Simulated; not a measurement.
**Single-point calculation, with input and output: HfTe2**

- system: HfTe2 (slab, 6 atoms in the cell)
- method: DFT, PBE, dispersion d3bj, plane waves, PAW, PAW set soft_1, no spin polarisation

Figures and captions count atoms from 1; the log counts them from 0 in places.

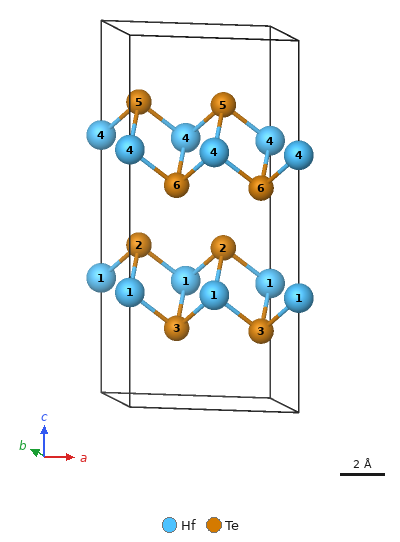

The structure (ball-and-stick view of the 2 × 1 repeat of the cell, with the vacuum cut short, seen slightly off an axis; atoms are numbered from 1 in the order of the input). An atom can appear more than once, as a periodic image. Near neighbours in the periodic cell (some may lie outside the picture): Hf has 6 Te at 2.88 Å; Te has 3 Hf at 2.88 Å.

**Input**
```yaml
crystal:
  lattice:
    - [3.9048263351, 0.0, 0.0]
    - [-1.9524131676, 3.3816788036, 0.0]
    - [0.0, 0.0, 24.6799810991]
  atoms:
    - { symbol: Hf, position: [0.0, 0.0, 0.2550989924] }
    - { symbol: Te, position: [0.3333333333, 0.6666666667, 0.3274033393] }
    - { symbol: Te, position: [0.6666666667, 0.3333333333, 0.1823340132] }
    - { symbol: Hf, position: [0.0, 1.0, 0.522616882] }
    - { symbol: Te, position: [0.3333333333, 1.6666666667, 0.5953847807] }
    - { symbol: Te, position: [0.6666666667, 1.3333333333, 0.4503142767] }
kpoints:
  mp_grid: { grid: [9, 9, 1] }
hamiltonian:
  xc: pbe
  pseudopotentials: { kind: paw, paw: { folder: soft_1 } }
  dispersion: d3bj
scf:
  occupations: { method: methfessel_paxton, width: 0.05 }
output:
  forces: true
  eigenvalues: true
efield:
  axis: 3
  dipole_correction: true
  ramp_width: 0.04
accuracy: high
```

Hardware: 1 thread of Intel Xeon @ 2.50GHz (Skylake/Cascade Lake), 189 GiB of memory available, shared host.

Command:
```bash
dft run input.yaml --threads 1 --pin off --max-ram 3072MiB --backend cpu --events-out ev --progress --plain --runs-dir out
```

**Log**
```
Engine: dft, x86_64-unknown-linux-gnu
Pseudopotentials: kind: paw
Pseudopotential: Hf, paw, valence charge 26, recommended cutoff 420 eV (normal), [file]
Pseudopotential: Te, paw, valence charge 16, recommended cutoff 420 eV (normal), [file]
Functional definition: PBE
  parameter kappa = 0.804
  parameter beta = 0.06672455060314922
  exchange = pbe_x(kappa = kappa, mu = beta*pi^2/3)
  correlation = pbe_c(beta = beta)
Crystal: 6 atoms, lattice volume = 325.896 Å³
Basis set: ecut = 420 eV, 6479 PW (Γ), exchange–correlation on 64×64×384 points (8 copies of the dense FFT grid, shifted against one another)
Bands: 70, of which v1, the nominal top of the filled ones, is band 58 counted from 1 (57 counted from 0)
Symmetry: 6 space group operations
k-points: 12 of 81 (time reversal used)
Non-local potential: Hf, projectors of the file, l = 0: 3, l = 1: 2, l = 2: 2, l = 3: 3
Non-local potential: Te, projectors of the file, l = 0: 2, l = 1: 2, l = 2: 2, l = 3: 1
PAW form: soft (Blöchl's): semilocal exchange-correlation on the pseudo side does not see the compensation charge
PAW one-centre angular grid: Hf, 590 points (default); XC on 64 Gauss nodes
PAW one-centre angular grid: Te, 590 points (default); XC on 64 Gauss nodes
Initial density: superposition of atomic densities (neutral atoms: chi_scale 0, normalization atom)
Initial wavefunctions: pseudopotential atomic-orbital guess
Functional: x = pbe(κ = 0.804, μ = 0.2195149727645171), c = pbe(β = 0.06672455060314922)
iter 1 solved again at ethr=1.72e-3 eV; its pass at ethr=3.10e-3 eV (dr2=2.00e0 eV) is discarded
SCF iter   1: F=—  HF=-59372.183872 eV  |F-HF|=—  |Δ(HF+E_count)|=         —  Δρ=2.10e-2  dr2=1.99e0  ethr=1.72e-3  p=0.000 e·Å  D=2.30e-6 V/Å  ΔV_dip=-0.00 eV  dr2_dipole=1.86e-8  V_vac-E_F(+/−)=5.59/5.59 eV  ⟨swp⟩=1.5  Hψ=4306  notcnv=0
efield: sawtooth ramp at fractional position 0.8689 (placed from the atoms, in the widest stretch of the axis that holds none; the zero of the levels goes with the place), width 0.0400; the density the first Hamiltonian is built on has a dipole p = 0.000 e·Å; the dipole correction subtracts the counter field D = 2.30e-6 V/Å, which shifts the + side's vacuum level by -0.00 eV against the − side's; the planar-averaged density in the ramp window peaks in size at 6.8e-6 e/Å³
preconditioner: auto → LDOS  [insulator: Δε(μ)=0.151 eV  Ē_g=11.187 eV  σ=0.050 eV  W_gap=0.67  n_scr=84 (ndim 8)  ℏωp=15.9 eV  f_vac=0.454  D(μ)=2.34/eV (n_scr^D=8)  ε∞_Penn≈3.0  β→1.0]
SCF iter   2: F=—  HF=-59372.015274 eV  |F-HF|=—  |Δ(HF+E_count)|=   1.69e-1  S|Δr|=    0.00e0  Δρ=1.32e-2  dr2=8.65e-1  ethr=1.72e-3  p=0.000 e·Å  D=5.95e-5 V/Å  ΔV_dip=-0.00 eV  dr2_dipole=1.62e-5  V_vac-E_F(+/−)=4.29/4.29 eV  ⟨swp⟩=3.6  Hψ=2433  notcnv=0  defer=38
SCF iter   3: F=—  HF=-59371.782057 eV  |F-HF|=—  |Δ(HF+E_count)|=   2.33e-1  S|Δr|=    0.00e0  Δρ=5.13e-3  dr2=1.19e-1  ethr=7.46e-4  p=-0.000 e·Å  D=-7.62e-5 V/Å  ΔV_dip=0.00 eV  dr2_dipole=6.21e-6  V_vac-E_F(+/−)=4.89/4.89 eV  ⟨swp⟩=3.2  Hψ=1696  notcnv=0  defer=51
SCF iter   4: F=—  HF=-59371.736829 eV  |F-HF|=—  |Δ(HF+E_count)|=   4.52e-2  S|Δr|=    0.00e0  Δρ=1.97e-3  dr2=2.00e-2  ethr=1.03e-4  p=-0.000 e·Å  D=-3.22e-5 V/Å  ΔV_dip=0.00 eV  dr2_dipole=2.17e-7  V_vac-E_F(+/−)=4.84/4.84 eV  ⟨swp⟩=2.3  Hψ=1609  notcnv=0  defer=67
SCF iter   5: F=—  HF=-59371.731768 eV  |F-HF|=—  |Δ(HF+E_count)|=   5.06e-3  S|Δr|=    0.00e0  Δρ=5.35e-4  dr2=9.58e-4  ethr=1.72e-5  p=0.000 e·Å  D=1.86e-5 V/Å  ΔV_dip=-0.00 eV  dr2_dipole=3.12e-7  V_vac-E_F(+/−)=4.78/4.78 eV  ⟨swp⟩=2.0  Hψ=1496  notcnv=0  defer=67
SCF iter   6: F=—  HF=-59371.732045 eV  |F-HF|=—  |Δ(HF+E_count)|=   2.76e-4  S|Δr|=    0.00e0  Δρ=1.38e-4  dr2=7.95e-5  ethr=8.26e-7  p=-0.000 e·Å  D=-4.34e-5 V/Å  ΔV_dip=0.00 eV  dr2_dipole=6.60e-8  V_vac-E_F(+/−)=4.78/4.78 eV  ⟨swp⟩=2.5  Hψ=1203  notcnv=0  defer=67
SCF iter   7: F=—  HF=-59371.732113 eV  |F-HF|=—  |Δ(HF+E_count)|=   6.87e-5  S|Δr|=    0.00e0  Δρ=4.48e-5  dr2=1.50e-5  ethr=6.85e-8  p=0.000 e·Å  D=2.46e-5 V/Å  ΔV_dip=-0.00 eV  dr2_dipole=2.67e-7  V_vac-E_F(+/−)=4.78/4.78 eV  ⟨swp⟩=2.1  Hψ=1298  notcnv=0  defer=67
SCF iter   8: F=—  HF=-59371.732117 eV  |F-HF|=—  |Δ(HF+E_count)|=   3.35e-6  S|Δr|=    0.00e0  Δρ=1.48e-5  dr2=1.41e-6  ethr=1.29e-8  p=-0.000 e·Å  D=-9.06e-6 V/Å  ΔV_dip=0.00 eV  dr2_dipole=5.60e-8  V_vac-E_F(+/−)=4.78/4.78 eV  ⟨swp⟩=2.0  Hψ=907  notcnv=0  defer=67
SCF iter   9: F=—  HF=-59371.732117 eV  |F-HF|=—  |Δ(HF+E_count)|=   3.84e-7  S|Δr|=    0.00e0  Δρ=4.40e-6  dr2=2.03e-7  ethr=1.21e-9  p=0.000 e·Å  D=3.07e-6 V/Å  ΔV_dip=-0.00 eV  dr2_dipole=2.89e-8  V_vac-E_F(+/−)=4.78/4.78 eV  ⟨swp⟩=2.2  Hψ=1204  notcnv=0  defer=67
SCF iter  10: F=-59371.732117 eV  HF=-59371.732117 eV  |F-HF|=1.04e-8  |Δ(HF+E_count)|=   3.65e-8  S|Δr|=    0.00e0  Δρ=1.68e-6  dr2=1.47e-8  ethr=8.62e-11  p=-0.000 e·Å  D=-2.67e-6 V/Å  ΔV_dip=0.00 eV  dr2_dipole=8.45e-11  V_vac-E_F(+/−)=4.78/4.78 eV  ⟨swp⟩=13.7  Hψ=4086  notcnv=0
SCF 1 converged in 10 iterations: F = -59371.732117 eV  dr2 = 1.47e-8
  greatest PAW one-centre occupation: 0.998 electrons in one spin orbital (limit 2), on the Hf atom at site 0 (counted from 0), in its partial waves of l = 0
```

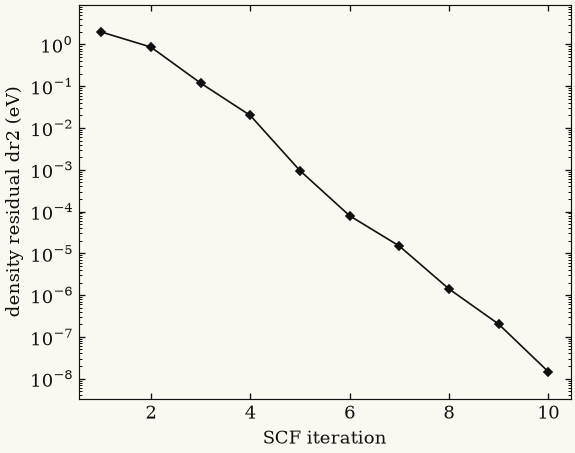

Convergence of the self-consistent field: density residual dr2 against the SCF iteration. The residual falls at every step.

```
SCF converged after 10 iterations
Stability not checked: this state was not tested for a lower state beside it, because cold or Methfessel-Paxton smearing, or corrected tetrahedra, fill the levels in a way that the test cannot read (fill_not_monotonic; see scf.lower_state_search)
Free energy (F): -59371.732117 eV
Harris-Foulkes:  -59371.732117 eV  (|F-HF|=1.04e-8)
Internal energy: -59371.732192 eV  (E = F + TS)
E sigma→0 (E₀):  -59371.732136 eV
Entropy (-TS):   0.000075 eV (0.012 meV/atom)
Fermi energy:    3.861707 eV
Dipole field:    D = -0.000012 V/Å  (p = -0.000022 e·Å, saw-weighted, corrected)
Work function:   Φ+ = 4.7824 eV   Φ− = 4.7821 eV
Levels:          The Fermi level and band energies are counted from a zero that moves with the ramp; work functions are not
--- Per-component energies (eV) ---
  E_band       = -2140.176706
  E_kinetic    = 1501.108124
  E_local      = -116164.752099  (includes V_loc(G=0)·N_el)
  E_nonlocal   = 386.216546
  E_hartree    = 57380.106933
  E_xc         = -1020.273439
  E_vxc        = -914.126423  (∫ρ·V_xc dr)
  E_paw        = -34083.944338  (= ΣΔE_a)
  E_vpaw       = -1708.817007  (= ΣTr[D̂ρ^β])
  E_aug_tail   = 0.000522  (compensation charges beyond the density's cutoff)
  E_efield     = 0.000000  (sawtooth field / dipole correction)
  E_vefield    = -0.000000  (∫n·V_field dr)
  E_ewald      = 32632.057406
  E_disp       = -2.251847  (pairwise vdW)
  E_smearing   = 0.000075  (= −TS)
  E_closure    = -0.000000  (closes the sum)
  Σ components = -59371.732117   (vs F -59371.732117, Δ=0.00e0)
--- Forces (eV/Å), atoms counted from 1 ---
  atom   1  Hf     0.00000000    -0.00000000     0.00514858
  atom   2  Te    -0.00000000     0.00000000    -0.00998184
  atom   3  Te     0.00000000     0.00000000     0.00381037
  atom   4  Hf     0.00000000     0.00000000    -0.00440960
  atom   5  Te    -0.00000000     0.00000000    -0.00431892
  atom   6  Te     0.00000000    -0.00000000     0.00974974
  max |Σ_I F_I| component: 1.66e-6 eV/Å
--- Band table (eV; the first three rows and the last of 12) ---
  k-point 0: bands = ["-58.9399", "-58.9399", "-32.5766", "-32.5766", "-32.5734", "-32.5734", "-32.5582", "-32.5582", "-32.5580", "-32.5580", "-32.5547", "-32.5540", "-32.4369", "-32.4369", "-32.4368", "-32.4368", "-32.4149", "-32.4149", "-32.4148", "-32.4148", "-32.4033", "-32.4032", "-27.5307", "-27.5307", "-27.5213", "-27.5213", "-27.5213", "-27.5213", "-8.9095", "-8.9080", "-8.8844", "-8.8829", "-8.8829", "-8.8828", "-8.8686", "-8.8686", "-8.8685", "-8.8685", "-8.8637", "-8.8637", "-8.8637", "-8.8637", "-8.3677", "-8.0752", "-7.3335", "-7.0056", "-1.2287", "-0.3338", "1.8270", "1.9096", "1.9096", "1.9619", "1.9619", "3.1782", "4.2556", "4.2556", "4.4236", "4.4236", "4.7496", "4.8843", "4.8843", "4.8998", "4.8998", "5.2271", "7.8606", "7.8944", "7.8944", "8.1172", "8.2339", "8.2339"]
  k-point 1: bands = ["-58.9397", "-58.9396", "-32.5766", "-32.5763", "-32.5736", "-32.5730", "-32.5586", "-32.5582", "-32.5579", "-32.5575", "-32.5542", "-32.5537", "-32.4370", "-32.4369", "-32.4363", "-32.4362", "-32.4151", "-32.4150", "-32.4149", "-32.4148", "-32.4029", "-32.4028", "-27.5313", "-27.5313", "-27.5277", "-27.5277", "-27.5234", "-27.5234", "-8.9073", "-8.9062", "-8.8841", "-8.8841", "-8.8826", "-8.8812", "-8.8706", "-8.8701", "-8.8682", "-8.8682", "-8.8663", "-8.8659", "-8.8636", "-8.8636", "-8.2336", "-7.9409", "-7.2719", "-6.9646", "-1.0704", "-0.2048", "1.1900", "1.5481", "1.9311", "2.0050", "2.4333", "2.9502", "3.1971", "3.3525", "3.6888", "3.8511", "4.7005", "4.8477", "5.3597", "5.4326", "5.4738", "5.8191", "7.3243", "7.5427", "7.7563", "8.1428", "8.2202", "8.4275"]
  k-point 2: bands = ["-58.9391", "-58.9391", "-32.5767", "-32.5755", "-32.5742", "-32.5720", "-32.5592", "-32.5582", "-32.5576", "-32.5567", "-32.5531", "-32.5527", "-32.4371", "-32.4370", "-32.4348", "-32.4347", "-32.4157", "-32.4156", "-32.4148", "-32.4148", "-32.4020", "-32.4019", "-27.5564", "-27.5564", "-27.5288", "-27.5288", "-27.5203", "-27.5203", "-8.9027", "-8.9022", "-8.8873", "-8.8873", "-8.8799", "-8.8786", "-8.8732", "-8.8724", "-8.8688", "-8.8686", "-8.8675", "-8.8675", "-8.8630", "-8.8630", "-7.8673", "-7.5756", "-7.1013", "-6.8559", "-0.6553", "0.0481", "0.5444", "0.9605", "1.4268", "1.6644", "1.9245", "2.0507", "2.5102", "3.1126", "3.1445", "3.2937", "4.3444", "4.4636", "5.7187", "5.9247", "6.0248", "6.1849", "7.1584", "7.6254", "7.7080", "8.1230", "8.8037", "8.8707"]
  k-point 11: bands = ["-58.9377", "-58.9377", "-32.5763", "-32.5739", "-32.5739", "-32.5728", "-32.5578", "-32.5576", "-32.5575", "-32.5559", "-32.5509", "-32.5508", "-32.4349", "-32.4348", "-32.4335", "-32.4334", "-32.4165", "-32.4164", "-32.4152", "-32.4151", "-32.4000", "-32.3999", "-27.5790", "-27.5790", "-27.5786", "-27.5786", "-27.5027", "-27.5027", "-8.8949", "-8.8949", "-8.8944", "-8.8944", "-8.8731", "-8.8731", "-8.8719", "-8.8719", "-8.8700", "-8.8700", "-8.8700", "-8.8699", "-8.8633", "-8.8633", "-6.6593", "-6.6592", "-6.4917", "-6.4916", "-0.5424", "-0.2703", "-0.0832", "-0.0831", "0.2613", "0.2614", "1.0670", "1.4932", "1.5287", "1.5288", "1.8045", "1.8045", "5.5462", "5.6116", "5.7919", "5.7919", "6.2075", "6.2075", "7.6322", "7.6322", "8.0349", "8.1920", "8.1920", "9.1840"]
```

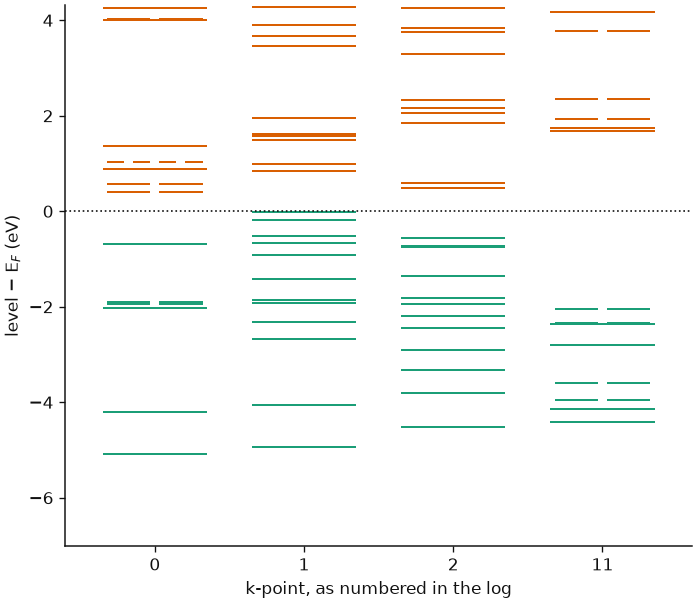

Kohn–Sham levels near the Fermi level (dotted) at the few k-points that the log prints; levels within 0.02 eV of each other stand side by side. The system is metallic on the full mesh.

**Key numbers**

- outcome: converged
- electrons treated: 116
- free energy: −59371.7321 eV
- Fermi energy: 3.862 eV
- gap on the k-point mesh: none (metallic)
- largest force (length of the vector): 0.010 eV/Å
- wall time: 48 s
- peak memory: 0.64 GiB

**Remarks**

Settings chosen away from the usual ones: accuracy set to high; scf.occupations.method set to methfessel_paxton (from gaussian); scf.occupations.width set to 0.05 (from 0.1); basis.ecutwfc removed. Spin–orbit coupling is left out, which matters for Hf.
